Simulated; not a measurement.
# B: what a guessed cell relaxes into, part 2 of 2

Where does this trial cell of B go when cell and atoms are let free?

DFT PBE, scalar-relativistic, plane waves, PAW. Earlier steps stand in the parts before.

## Step 4: Relaxation on the finer mesh

The end of the coarse run is made exact in the group found at a tolerance of 0.06 Å and reduced to its primitive cell.

File input.yaml:

```yaml
crystal:
  lattice:
    - [1.6235616385, 0.0, 0.0]
    - [0.0, 2.8882876669, 0.0]
    - [0.0, 0.0, 4.0020196117]
  atoms:
    - { symbol: B, position: [0.0, 0.5, 0.8963891231] }
    - { symbol: B, position: [0.5, 0.0, 0.1036108769] }
basis:
  ecutwfc: 420
kpoints:
  mp_grid: { grid: [34, 20, 14] }
hamiltonian:
  xc: pbe
scf:
  occupations: { method: gaussian, width: 0.1 }
output:
  forces: true
  stress: true
  eigenvalues: true
relax:
  adjacent_minimum: "off"
  f_tol: 0.01
  max_steps: 80
  cell: { stress_tol: 0.05 }
```

The run is started by

```sh
$ dft run input.yaml --threads 1 --pin off --max-ram 2560MiB --backend cpu --events-out ev --progress --plain --runs-dir out
```

The log of the run:

```text
Warning: RAYON_NUM_THREADS=1 ignored (pool sized by the plan → 1); use --threads N
Engine: dft, aarch64-unknown-linux-gnu
Pseudopotentials: kind: paw
Pseudopotential: B, paw, valence charge 3, recommended cutoff 420 eV (normal), B.paw
Functional definition: PBE
  parameter kappa = 0.804
  parameter beta = 0.06672455060314922
  exchange = pbe_x(kappa = kappa, mu = beta*pi^2/3)
  correlation = pbe_c(beta = beta)
Crystal: 2 atoms, lattice volume = 18.767 Å³
Basis set: ecut = 420 eV, 373 PW (Γ), exchange–correlation on 24×40×54 points (8 copies of the dense FFT grid, shifted against one another)
Bands: 7, of which v1, the nominal top of the filled ones, is band 3 counted from 1 (2 counted from 0)
Symmetry: 8 space group operations
Space group: Pmmn (ITA 59), of the structure as read, at distance tolerance 2.7e-5 Å
k-points: 1584 of 9520
Non-local potential: B, projectors of the file, l = 0: 2, l = 1: 2, l = 2: 1
PAW form: soft (Blöchl's): semilocal exchange-correlation on the pseudo side does not see the compensation charge
PAW one-centre angular grid: B, 110 points (default); XC on 64 Gauss nodes
Initial density: superposition of atomic densities (neutral atoms: chi_scale 0, normalization atom), corrected by the library's trained network
Initial wavefunctions: pseudopotential atomic-orbital guess
Functional: x = pbe(κ = 0.804, μ = 0.2195149727645171), c = pbe(β = 0.06672455060314922)
SCF iter   1: F=—  HF=-310.888995 eV  |F-HF|=—  |Δ(HF+E_count)|=         —  Δρ=1.18e-2  dr2=4.65e-2  ethr=1.77e-3  ⟨swp⟩=4.8  Hψ=79607  notcnv=0
preconditioner: auto → none  [metal: Δε(μ)=0.004 eV  Ē_g=14.528 eV  σ=0.100 eV  W_gap=0.02  n_scr=4 (ndim 8)  ℏωp=21.0 eV  f_vac=0.000  D(μ)=0.38/eV (n_scr^D=2)  sad-step TF]
SCF iter   2: F=—  HF=-310.879745 eV  |F-HF|=—  |Δ(HF+E_count)|=   9.25e-3  Δρ=7.16e-3  dr2=2.08e-2  ethr=7.76e-4  ⟨swp⟩=1.0  Hψ=23760  notcnv=0  defer=1
SCF iter   3: F=—  HF=-310.871453 eV  |F-HF|=—  |Δ(HF+E_count)|=   8.29e-3  Δρ=7.71e-4  dr2=1.67e-4  ethr=3.46e-4  ⟨swp⟩=2.5  Hψ=19591  notcnv=0  defer=2
SCF iter   4: F=—  HF=-310.871486 eV  |F-HF|=—  |Δ(HF+E_count)|=   3.32e-5  Δρ=1.50e-4  dr2=5.30e-6  ethr=2.79e-6  ⟨swp⟩=2.3  Hψ=15162  notcnv=0  defer=3
SCF iter   5: F=—  HF=-310.871486 eV  |F-HF|=—  |Δ(HF+E_count)|=   5.03e-7  Δρ=1.14e-5  dr2=1.21e-8  ethr=8.84e-8  ⟨swp⟩=2.3  Hψ=13995  notcnv=0  defer=82
SCF iter   6: F=-310.871486 eV  HF=-310.871486 eV  |F-HF|=4.95e-11  |Δ(HF+E_count)|=   1.95e-8  Δρ=8.59e-7  dr2=1.01e-10  ethr=2.02e-10  ⟨swp⟩=3.6  Hψ=46592  notcnv=0
the search or the solves at the SCF's close seem to have found levels that the self-consistency loop had missed (the run counts 1). By its estimate they hold under 1e-12 electrons; where the run keeps them, the occupations were computed again with them
SCF 1 converged in 6 iterations: F = -310.871486 eV  dr2 = 1.01e-10
relax step   1: F+E_penalty+E_count = -310.87148627 eV  Δ(F+E_penalty+E_count) = +0.000e0 eV  max|allowed force component| = 1.234e-1 eV/Å  Δτ_max = 0.0000 Å  P = -0.260 GPa  Ω = 18.767 Å³  (6 SCF iters, dr2 threshold 1.00e-7 eV, accepted)
Crystal: 2 atoms, lattice volume = 18.446 Å³
Initial density: handed on by an earlier stage of this run
Initial wavefunctions: those handed on with the density
iter 1 solved again at ethr=9.27e-6 eV; its pass at ethr=3.10e-3 eV (dr2=5.56e-4 eV) is discarded
SCF iter   1: F=—  HF=-310.874865 eV  |F-HF|=—  |Δ(HF+E_count)|=         —  Δρ=1.91e-3  dr2=5.31e-4  ethr=9.27e-6  ⟨swp⟩=2.3  Hψ=106233  notcnv=0
preconditioner: auto → none  [metal: Δε(μ)=0.015 eV  Ē_g=14.642 eV  σ=0.100 eV  W_gap=0.08  n_scr=4 (ndim 8)  ℏωp=21.2 eV  f_vac=0.000  D(μ)=0.38/eV (n_scr^D=2)]
SCF iter   2: F=—  HF=-310.874853 eV  |F-HF|=—  |Δ(HF+E_count)|=   1.15e-5  Δρ=9.47e-4  dr2=1.14e-4  ethr=8.85e-6  ⟨swp⟩=1.0  Hψ=11088  notcnv=0
SCF iter   3: F=—  HF=-310.874863 eV  |F-HF|=—  |Δ(HF+E_count)|=   9.66e-6  Δρ=6.57e-5  dr2=9.93e-7  ethr=1.91e-6  ⟨swp⟩=1.1  Hψ=11221  notcnv=0
iter 4 did not close the SCF: its close was put off for the readings that it lacked (scf_convergence_deferred on its scf_iter line)
SCF iter   4: F=-310.874863 eV  HF=-310.874863 eV  |F-HF|=4.90e-9  |Δ(HF+E_count)|=   2.59e-7  Δρ=1.39e-5  dr2=2.11e-8  ethr=1.66e-8  ⟨swp⟩=2.2  Hψ=14798  notcnv=0
iter 5 did not close the SCF: its close was put off for the readings that it lacked (scf_convergence_deferred on its scf_iter line)
SCF iter   5: F=-310.874863 eV  HF=-310.874863 eV  |F-HF|=3.23e-10  |Δ(HF+E_count)|=   5.95e-9  Δρ=2.83e-6  dr2=5.94e-10  ethr=3.51e-10  ⟨swp⟩=1.8  Hψ=14023  notcnv=0
SCF iter   6: F=-310.874863 eV  HF=-310.874863 eV  |F-HF|=2.61e-12  |Δ(HF+E_count)|=  3.77e-10  Δρ=1.51e-7  dr2=2.43e-12  ethr=9.89e-12  ⟨swp⟩=1.2  Hψ=30500  notcnv=0
SCF 2 converged in 6 iterations: F = -310.874863 eV  dr2 = 2.43e-12
relax step   2: F+E_penalty+E_count = -310.87486291 eV  Δ(F+E_penalty+E_count) = -3.377e-3 eV  max|allowed force component| = 2.884e-2 eV/Å  Δτ_max = 0.0139 Å  P = +0.270 GPa  Ω = 18.446 Å³  energy of the carried Pulay correction = +5.483e-4 eV  (6 SCF iters, dr2 threshold 2.00e-7 eV, accepted)
Crystal: 2 atoms, lattice volume = 18.385 Å³
Basis set: ecut = 420 eV, 361 PW (Γ), exchange–correlation on 24×40×54 points (8 copies of the dense FFT grid, shifted against one another)
iter 1 solved again at ethr=4.89e-7 eV; its pass at ethr=3.10e-3 eV (dr2=2.93e-5 eV) is discarded
SCF iter   1: F=—  HF=-310.875184 eV  |F-HF|=—  |Δ(HF+E_count)|=         —  Δρ=4.03e-4  dr2=2.66e-5  ethr=4.89e-7  ⟨swp⟩=2.3  Hψ=100738  notcnv=0
preconditioner: auto → none  [metal: Δε(μ)=0.013 eV  Ē_g=14.641 eV  σ=0.100 eV  W_gap=0.08  n_scr=4 (ndim 8)  ℏωp=21.2 eV  f_vac=0.000  D(μ)=0.38/eV (n_scr^D=2)]
SCF iter   2: F=—  HF=-310.875181 eV  |F-HF|=—  |Δ(HF+E_count)|=   2.92e-6  Δρ=1.88e-4  dr2=5.58e-6  ethr=4.44e-7  ⟨swp⟩=1.0  Hψ=11088  notcnv=0
iter 3 did not close the SCF: its close was put off for the readings that it lacked (scf_convergence_deferred on its scf_iter line)
SCF iter   3: F=-310.875181 eV  HF=-310.875181 eV  |F-HF|=1.22e-8  |Δ(HF+E_count)|=   1.14e-7  Δρ=1.52e-5  dr2=3.11e-8  ethr=9.30e-8  ⟨swp⟩=1.7  Hψ=12990  notcnv=0
iter 4 did not close the SCF: its close was put off for the readings that it lacked (scf_convergence_deferred on its scf_iter line)
SCF iter   4: F=-310.875181 eV  HF=-310.875181 eV  |F-HF|=4.83e-12  |Δ(HF+E_count)|=   1.10e-8  Δρ=1.85e-6  dr2=3.11e-10  ethr=5.18e-10  ⟨swp⟩=2.2  Hψ=15299  notcnv=0
iter 5 did not close the SCF: its close was put off for the readings that it lacked (scf_convergence_deferred on its scf_iter line)
SCF iter   5: F=-310.875181 eV  HF=-310.875181 eV  |F-HF|=3.07e-12  |Δ(HF+E_count)|=  2.10e-11  Δρ=1.47e-7  dr2=6.09e-12  ethr=5.19e-12  ⟨swp⟩=2.2  Hψ=14868  notcnv=0
SCF iter   6: F=-310.875181 eV  HF=-310.875181 eV  |F-HF|=1.14e-13  |Δ(HF+E_count)|=  1.02e-12  Δρ=3.83e-8  dr2=2.05e-13  ethr=1.00e-12  ⟨swp⟩=1.0  Hψ=26988  notcnv=0
SCF 3 converged in 6 iterations: F = -310.875181 eV  dr2 = 2.05e-13
relax step   3: F+E_penalty+E_count = -310.87518107 eV  Δ(F+E_penalty+E_count) = -3.182e-4 eV  max|allowed force component| = 2.691e-2 eV/Å  Δτ_max = 0.0016 Å  P = +0.217 GPa  Ω = 18.385 Å³  energy of the carried Pulay correction = +6.528e-4 eV  (6 SCF iters, dr2 threshold 2.00e-7 eV, accepted)
[... 13 lines left out ...]
relax step   4: F+E_penalty+E_count = -310.87547468 eV  Δ(F+E_penalty+E_count) = -2.936e-4 eV  max|allowed force component| = 1.604e-2 eV/Å  Δτ_max = 0.0035 Å  P = +0.111 GPa  Ω = 18.290 Å³  energy of the carried Pulay correction = +8.187e-4 eV  (6 SCF iters, dr2 threshold 2.00e-7 eV, accepted)
[... 12 lines left out ...]
relax step   5: F+E_penalty+E_count = -310.87542719 eV  Δ(F+E_penalty+E_count) = +4.748e-5 eV  max|allowed force component| = 4.786e-3 eV/Å  Δτ_max = 0.0006 Å  P = -0.124 GPa  Ω = 18.332 Å³  energy of the carried Pulay correction = +7.443e-4 eV  (6 SCF iters, dr2 threshold 5.55e-8 eV, accepted)
[... 13 lines left out ...]
relax step   6: F+E_penalty+E_count = -310.87546471 eV  Δ(F+E_penalty+E_count) = -3.752e-5 eV  max|allowed force component| = 2.047e-3 eV/Å  Δτ_max = 0.0008 Å  P = -0.077 GPa  Ω = 18.316 Å³  energy of the carried Pulay correction = +7.728e-4 eV  (6 SCF iters, dr2 threshold 2.00e-7 eV, accepted)
[... 13 lines left out ...]
relax step   7: F+E_penalty+E_count = -310.87546665 eV  Δ(F+E_penalty+E_count) = -1.938e-6 eV  max|allowed force component| = 1.818e-4 eV/Å  Δτ_max = 0.0004 Å  P = +0.003 GPa  Ω = 18.318 Å³  energy of the carried Pulay correction = +7.688e-4 eV  (6 SCF iters, dr2 threshold 1.37e-7 eV, accepted)
[... 15 lines left out ...]
relax step   8: F+E_penalty+E_count = -310.87484264 eV  Δ(F+E_penalty+E_count) = +6.240e-4 eV  max|allowed force component| = 8.133e-4 eV/Å  Δτ_max = 0.0000 Å  P = -0.044 GPa  Ω = 18.318 Å³  stress off target by 8.57e-2 GPa  SCF on the basis re-selected at this cell (its energy is not comparable with the rows above)  (8 SCF iters)
[... 13 lines left out ...]
relax step   9: F+E_penalty+E_count = -310.87495306 eV  Δ(F+E_penalty+E_count) = -1.104e-4 eV  max|allowed force component| = 2.779e-4 eV/Å  Δτ_max = 0.0013 Å  P = -0.003 GPa  Ω = 18.260 Å³  energy of the carried Pulay correction = +9.468e-5 eV  (6 SCF iters, dr2 threshold 1.83e-8 eV, accepted)
iter 1 solved again at ethr=1.23e-7 eV; its pass at ethr=3.10e-3 eV (dr2=7.40e-6 eV) is discarded
SCF iter   1: F=—  HF=-310.874864 eV  |F-HF|=—  |Δ(HF+E_count)|=         —  Δρ=1.02e-5  dr2=2.07e-9  ethr=1.23e-7  ⟨swp⟩=3.3  Hψ=114182  notcnv=0
eigensolver tolerance schedule: the retry pair's looser diagonalisation over-reported the residual by 3579.33 of it (diagonalisation noise at 0.17 of the residual, at the tolerance the schedule requests for it); recorded, not acted on — ethr = c·dr2/N_el stays at c = 1.0e-1
preconditioner: auto → none  [metal: Δε(μ)=0.002 eV  Ē_g=14.632 eV  σ=0.100 eV  W_gap=0.01  n_scr=4 (ndim 8)  ℏωp=21.3 eV  f_vac=0.000  D(μ)=0.40/eV (n_scr^D=2)]
SCF iter   2: F=—  HF=-310.874863 eV  |F-HF|=—  |Δ(HF+E_count)|=   1.79e-6  Δρ=5.26e-6  dr2=5.22e-10  ethr=3.45e-11  ⟨swp⟩=2.3  Hψ=16556  notcnv=0
iter 3 did not close the SCF: its close was put off for the readings that it lacked (scf_convergence_deferred on its scf_iter line)
SCF iter   3: F=-310.874863 eV  HF=-310.874863 eV  |F-HF|=1.74e-11  |Δ(HF+E_count)|=   7.02e-9  Δρ=3.10e-7  dr2=4.37e-12  ethr=8.70e-12  ⟨swp⟩=2.0  Hψ=15876  notcnv=0
iter 4 did not close the SCF: its close was put off for the readings that it lacked (scf_convergence_deferred on its scf_iter line)
SCF iter   4: F=-310.874863 eV  HF=-310.874863 eV  |F-HF|=3.41e-13  |Δ(HF+E_count)|=  1.87e-11  Δρ=6.00e-8  dr2=1.67e-13  ethr=1.00e-12  ⟨swp⟩=1.0  Hψ=11096  notcnv=0
iter 5 did not close the SCF: its close was put off for the readings that it lacked (scf_convergence_deferred on its scf_iter line)
SCF iter   5: F=-310.874863 eV  HF=-310.874863 eV  |F-HF|=1.14e-13  |Δ(HF+E_count)|=  3.41e-13  Δρ=1.18e-8  dr2=2.14e-14  ethr=1.00e-12  ⟨swp⟩=1.0  Hψ=11088  notcnv=0
iter 6 did not close the SCF: its close was put off for the readings that it lacked (scf_convergence_deferred on its scf_iter line)
SCF iter   6: F=-310.874863 eV  HF=-310.874863 eV  |F-HF|=5.68e-14  |Δ(HF+E_count)|=  5.68e-14  Δρ=1.50e-9  dr2=2.98e-16  ethr=1.00e-12  ⟨swp⟩=1.0  Hψ=11088  notcnv=0
SCF iter   7: F=-310.874863 eV  HF=-310.874863 eV  |F-HF|=5.68e-14  |Δ(HF+E_count)|=  1.14e-13  Δρ=3.62e-10  dr2=4.46e-17  ethr=1.00e-12  ⟨swp⟩=2.2  Hψ=31171  notcnv=0
SCF 10 converged in 7 iterations: F = -310.874863 eV  dr2 = 4.46e-17
relax step  10: F+E_penalty+E_count = -310.87486265 eV  Δ(F+E_penalty+E_count) = +9.041e-5 eV  max|allowed force component| = 1.895e-4 eV/Å  Δτ_max = 0.0000 Å  P = -0.006 GPa  Ω = 18.260 Å³  stress off target by 1.90e-2 GPa  SCF on the basis re-selected at this cell (its energy is not comparable with the rows above)  (7 SCF iters)
basis re-selected at this cell: Δ(F+E_penalty+E_count) = +9.041e-5 eV, ΔP = -0.003 GPa vs the last step (what re-selecting the basis moved, of the pressure what is left beyond the Pulay correction that the steps carried, after the strain that the cell walked since its last selection, with what the two solves' SCF thresholds leave and, on support functions, any second-order correction that the steps lacked; it is no measure of the basis error at this ecutwfc). This SCF's stress stands 1.90e-2 GPa from its target on what of the cell is left free (relax.cell.stress_tol is 5.00e-2 GPa) and its largest allowed force component is 1.90e-4 eV/Å (relax.f_tol is 1.00e-2 eV/Å): within both
SCF converged after 7 iterations
Free energy (F): -310.874863 eV
Harris-Foulkes:  -310.874863 eV  (|F-HF|=5.68e-14)
Internal energy: -310.872876 eV  (E = F + TS)
E sigma→0 (E₀):  -310.873870 eV
Entropy (-TS):   -0.001986 eV (-0.993 meV/atom)
Fermi energy:    6.866611 eV
--- Per-component energies (eV) ---
  E_band       = -2.363398
  E_kinetic    = 97.806889
  E_local      = -113.438046  (includes V_loc(G=0)·N_el)
  E_nonlocal   = 23.151590
  E_hartree    = 35.556161
  E_xc         = -63.797444
  E_vxc        = -75.604529  (∫ρ·V_xc dr)
  E_paw        = -157.254841  (= ΣΔE_a)
  E_vpaw       = -5.391617  (= ΣTr[D̂ρ^β])
  E_aug_tail   = -0.000007  (compensation charges beyond the density's cutoff)
  E_ewald      = -132.897178
  E_smearing   = -0.001986  (= −TS)
  E_closure    = -0.000000  (closes the sum)
  Σ components = -310.874863   (vs F -310.874863, Δ=0.00e0)
--- Forces (eV/Å), atoms counted from 1 ---
  atom   1  B     -0.00000000     0.00000000     0.00018953
  atom   2  B      0.00000000     0.00000000    -0.00018953
  max |Σ_I F_I| component: 0.00e0 eV/Å
--- Stress (GPa, compression-positive) ---
       -0.018965      -0.000000       0.000000
       -0.000000       0.013234       0.000000
        0.000000       0.000000      -0.012220
  P = ⅓ Tr σ = -0.0060 GPa (-0.060 kbar)
--- Band table (eV; the first three rows and the last of 1584) ---
  k-point 0: bands = ["-9.2416", "0.9896", "1.5635", "4.4756", "9.8239", "15.1253", "18.2556"]
  k-point 1: bands = ["-9.2304", "0.8035", "1.5681", "4.7230", "9.8333", "15.0637", "18.1583"]
  k-point 2: bands = ["-9.1986", "0.3715", "1.5810", "5.3340", "9.8602", "14.8976", "17.9133"]
  k-point 1583: bands = ["0.7674", "0.7674", "10.4323", "10.4323", "14.7855", "14.7855", "14.8965"]
--- Relaxed structure (8 steps of the walk, 8 accepted, 2 SCFs on fresh bases) ---
  F+E_penalty+E_count = -310.87486265 eV   max|allowed force component| = 1.895e-4 eV/Å   (the final SCF, on the basis selected at the relaxed cell)
  cell:  # Å, volume = 18.2602 Å³
    - [1.6244383365576485, -1.1531160921813081e-32, 1.7514596445630426e-18]
    - [-2.2188317719354947e-32, 2.866061397192036, -1.360603158744118e-32]
    - [4.317283483686108e-18, -1.885255609209875e-32, 3.922085318140129]
  atoms:
    - { symbol: B, position: [7.579380423125761e-19, 0.5, 0.8908499741937965] }
    - { symbol: B, position: [0.5, -3.3340341518930306e-35, 0.1091500258062033] }
```

Run time: 4.8 min. Hardware: 1 thread of Arm Neoverse N1, shared host; peak memory 0.57 GiB.

Step by step:

| step | energy from step 1 (eV/cell) | largest force component (eV/Å) | pressure (GPa) | volume (Å³) |
| --- | --- | --- | --- | --- |
| 1 | 0.0000 | 0.1234 | -0.26 | 18.77 |
| 2 | -0.0034 | 0.0288 | 0.27 | 18.45 |
| 3 | -0.0037 | 0.0269 | 0.22 | 18.39 |
| 4 | -0.0040 | 0.0160 | 0.11 | 18.29 |
| 5 | -0.0039 | 0.0048 | -0.12 | 18.33 |
| 6 | -0.0040 | 0.0020 | -0.08 | 18.32 |
| 7 | -0.0040 | 0.0002 | 0.00 | 18.32 |
| 8 | -0.0034 | 0.0008 | -0.04 | 18.32 |
| 9 | -0.0035 | 0.0003 | 0.00 | 18.26 |
| 10 | -0.0034 | 0.0002 | -0.01 | 18.26 |

Step 1 is the start. Steps 8, 10 each repeat the geometry before them on a plane-wave basis chosen anew, so the energy can jump there without any move.

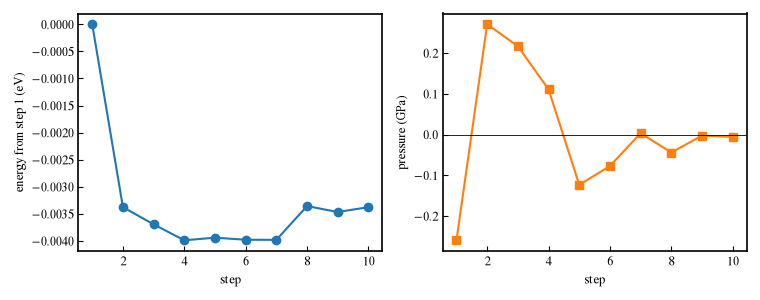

Energy and pressure along the relaxation.

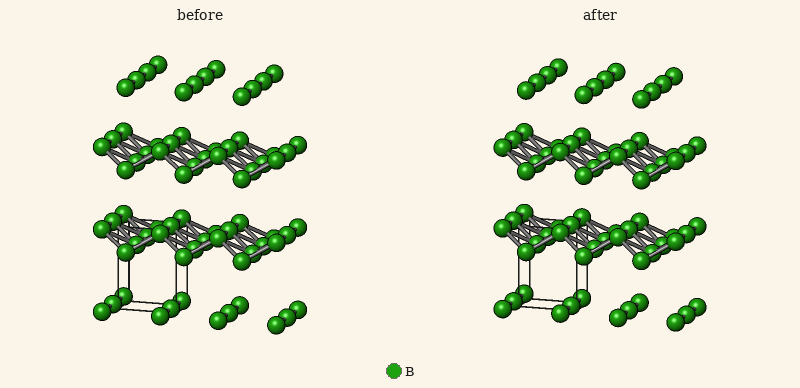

The structure before (left) and after (right) the relaxation, drawn at the same scale.

|  | before | after | change |
| --- | --- | --- | --- |
| a (Å) | 1.624 | 1.624 | +0.1 % |
| b (Å) | 2.888 | 2.866 | -0.8 % |
| c (Å) | 4.002 | 3.922 | -2.0 % |
| volume (Å³/atom) | 9.38 | 9.13 | -2.7 % |
| shortest distance (Å) | 1.624 | 1.624 | +0.1 % |
| space group (0.01 Å) | Pmmn | Pmmn | same |

Forces and stress were held to the start's 8 operations: a distortion of lower symmetry was not tested.

## Step 5: The same system, input altered

File input.yaml:

```yaml
crystal:
  lattice:
    - [3.06974352, 0.0, 0.0]
    - [0.0, 5.41607103, 0.0]
    - [0.0, 0.0, 7.41166699]
  atoms:
    - { symbol: B, position: [0.0, 0.5, 0.8908499742] }
    - { symbol: B, position: [0.5, 0.0, 0.1091500258] }
basis:
  ecutwfc: 420
kpoints:
  mp_grid: { grid: [34, 20, 14] }
hamiltonian:
  xc: pbe
scf:
  occupations: { method: gaussian, width: 0.1 }
  max_iter: 60
output:
  forces: true
  eigenvalues: true
  stress: true
```

The run is started by

```sh
$ dft run input.yaml --threads 1 --pin off --max-ram 2560MiB --backend cpu --events-out ev --progress --plain --runs-dir out
```

The log of the run (excerpt; [...] marks lines left out):

```text
Warning: RAYON_NUM_THREADS=1 ignored (pool sized by the plan → 1); use --threads N
[...]
[... 3 set-up lines as earlier in the session ...]
[...]
Crystal: 2 atoms, lattice volume = 123.226 Å³
Basis set: ecut = 420 eV, 2421 PW (Γ), exchange–correlation on 48×80×100 points (8 copies of the dense FFT grid, shifted against one another)
Bands: 7, of which v1, the nominal top of the filled ones, is band 3 counted from 1 (2 counted from 0)
[... 1 set-up line as earlier in the session ...]
Space group: Pmmn (ITA 59), of the structure as read, at distance tolerance 5.0e-5 Å
k-points: 1584 of 9520
[...]
SCF iter   1: F=—  HF=-301.474147 eV  |F-HF|=—  |Δ(HF+E_count)|=         —  Δρ=2.08e-3  dr2=3.86e-3  ethr=1.77e-3  ⟨swp⟩=4.8  Hψ=76268  notcnv=0
[...]
SCF iter   6: F=-301.481286 eV  HF=-301.481286 eV  |F-HF|=4.27e-9  |Δ(HF+E_count)|=   5.28e-7  Δρ=2.47e-6  dr2=1.34e-8  ethr=1.67e-9  ⟨swp⟩=5.4  Hψ=56744  notcnv=0
[...]
SCF converged after 6 iterations
Free energy (F): -301.481286 eV
[...]
E sigma→0 (E₀):  -301.474858 eV
Entropy (-TS):   -0.012857 eV (-6.428 meV/atom)
Fermi energy:    -2.634314 eV
[...]
--- Forces (eV/Å), atoms counted from 1 ---
  atom   1  B      0.00000000     0.00000000     0.58244456
  atom   2  B      0.00000000     0.00000000    -0.58244456
[...]
--- Stress (GPa, compression-positive) ---
       -7.496959       0.000000       0.000000
        0.000000      -3.204081       0.000000
        0.000000       0.000000      -1.251471
  P = ⅓ Tr σ = -3.9842 GPa (-39.842 kbar)
--- Band table (eV; the first three rows and the last of 1584) ---
  k-point 0: bands = ["-8.9815", "-7.5037", "-3.0564", "-2.1994", "-1.9986", "-0.5994", "1.0183"]
[...]
```

Run time: 2.2 min. Hardware: 1 thread of Arm Neoverse N1, shared host; peak memory 1.7 GiB.

## Step 6: Checking the result

The run converged and reported no error. Convergence says nothing about whether the input makes sense.

Lengths in bohr were typed where ångström are read, so every distance is 1.89 times too long and the bonds are broken. The shortest distance in the input is 3.07 Å.

The cure: divide the lengths by 1.8897.

```csv
run,ending,energy change,pressure (GPa),gap (eV),force (eV/Å),cycles,time
step 4,converged,0,0.0,0.00,0.00,-,4.8 min
altered,converged,+4.70 eV/atom,-4.0,0.00,0.58,6,2.2 min
```

Changing the structure moves the energy by +4.70 eV/atom, and the pressure goes from 0.0 to -4.0 GPa and the largest force goes from 0.00 to 0.58 eV/Å.

## Step 7: Outcome

What follows sums up all 2 parts. Changes of volume or cell count from the first structure of part 1.

| quantity | value |
| --- | --- |
| symmetry at the end (tolerance 0.05 Å) | space group Pmmn (No. 59) |
| conventional cell | a = 1.624 Å, b = 2.866 Å, c = 3.922 Å, α = 90.00°, β = 90.00°, γ = 90.00° |
| volume | 9.13 Å³/atom |
| energy over the standard state | +0.48 eV/atom |
| gap on the mesh | none (metal) |

The space group Pmmn (No. 59) is kept, and the volume per atom grows by 27.2 % from the first guess. It lies above the element's standard state, so it is metastable at best. No finished test with a distortion of lower symmetry is shown, so the end may be a saddle point.
